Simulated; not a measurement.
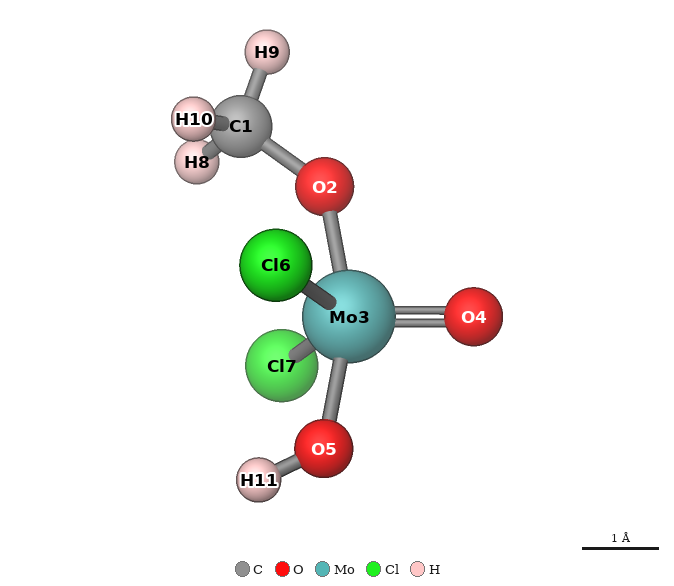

Orthographic view. Distant atoms are faded towards the background colour. Charge 0, singlet. Computed geometry: PBE0-D4/def2-TZVP optimisation.

Write a Z-matrix (Å, degrees) in the order of the atom numbers, with these reference atoms: 2 to 1; 3 to 2, 1; 4 to 3, 2, 1; 5 to 3, 4, 2; 6 to 3, 4, 2; 7 to 3, 4, 2; 8 to 1, 2, 3; 9 to 1, 8, 2; 10 to 1, 9, 8; 11 to 5, 3, 4.

```
C  
O    1   1.394
Mo   2   1.838   1   137.5
O    3   1.649   2   100.5   1   179.6
O    3   1.863   4    99.8   2   179.8
Cl   3   2.316   4   113.5   2   -89.7
Cl   3   2.318   4   113.6   2    89.5
H    1   1.096   2   109.5   3   -59.7
H    1   1.091   8   109.9   2   119.5
H    1   1.096   9   109.9   8  -120.3
H    5   0.961   3   126.6   4  -179.0
```

Run time: the PBE0-D4/def2-TZVP relaxation behind this (11 atoms in its input) took 25 s (wall time) on one NVIDIA H100 GPU, with 2 threads of AMD EPYC 7R13. The host and GPU were shared, and the program was a development build.
